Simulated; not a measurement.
```sh
dft run in.yaml --threads 2 --pin off --events-out ev --progress --plain --max-ram 4352MiB
```

```yaml
crystal:
  periodic: [false, false, false]
  atoms:
    - {symbol: S, position_ang: [-0.275085, 1.236603, -0.929267]}
    - {symbol: B, position_ang: [0.248383, -0.210316, -0.059633]}
    - {symbol: O, position_ang: [-0.053621, -0.957922, 1.007561]}
    - {symbol: S, position_ang: [1.375219, -1.570112, 0.072934]}
    - {symbol: H, position_ang: [-1.294886, 1.501745, -0.091605]}
basis:
  gaussian: {orbitals: def2-TZVPP}
correlation: {method: ccsd_t}
```

What structure does this define?

It has 5 atoms: 1 boron, 1 hydrogen, 1 oxygen and 2 sulfur (BHOS₂). The point group is Cs. All atoms lie on one plane. Coordination, clear cases only: 1 S bent.

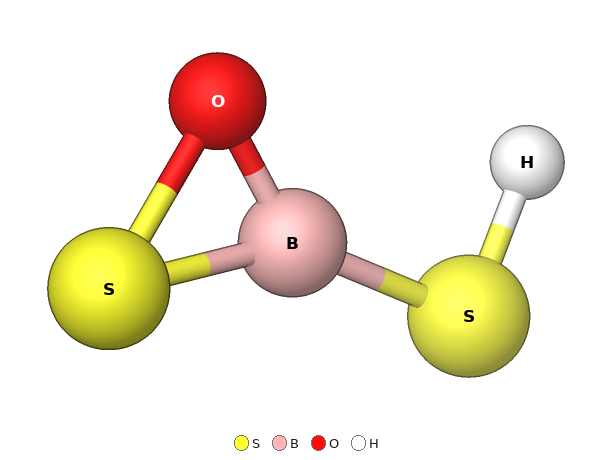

Time and hardware: the CCSD(T)/def2-TZVPP run behind this (5 atoms in its input) took 24 s on 2 threads of Arm Neoverse V2. The host was shared, so the time is rough. The program was a development build.
